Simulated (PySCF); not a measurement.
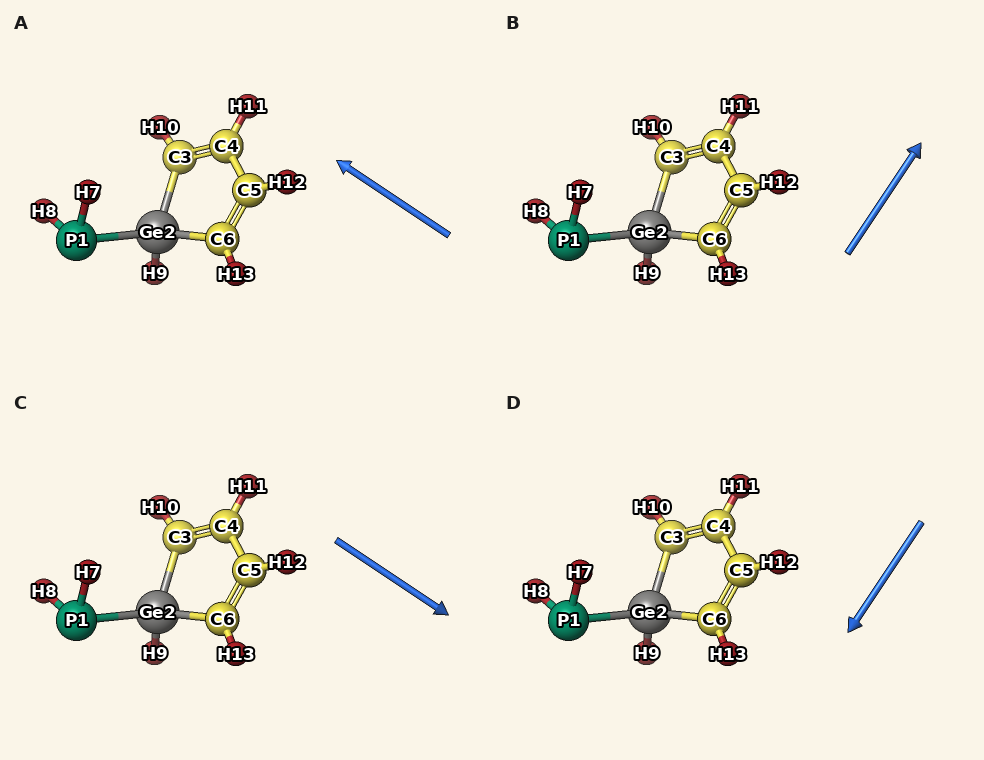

The same molecule four times, each with an arrow. Computed geometry: PBE0-D3(BJ)/def2-SVP optimisation. No frequency run is at hand to confirm it as a minimum. Properties computed with ωB97X-D/def2-SVPD, gas phase (PySCF 2.14.0).

### Which arrow points along the dipole moment, from the negative to the positive end?

B. The dipole moment is 1.09 D; it points from the side of P1 to the side of H11 (the outermost atoms at the two ends).

Run time: the TDDFT wB97X-D/def2-SVPD run behind this (13 atoms in its input) needed 3.5 min (wall time) on one thread of Arm Neoverse N1, with a peak memory of 1 GiB. The host was shared with other jobs.
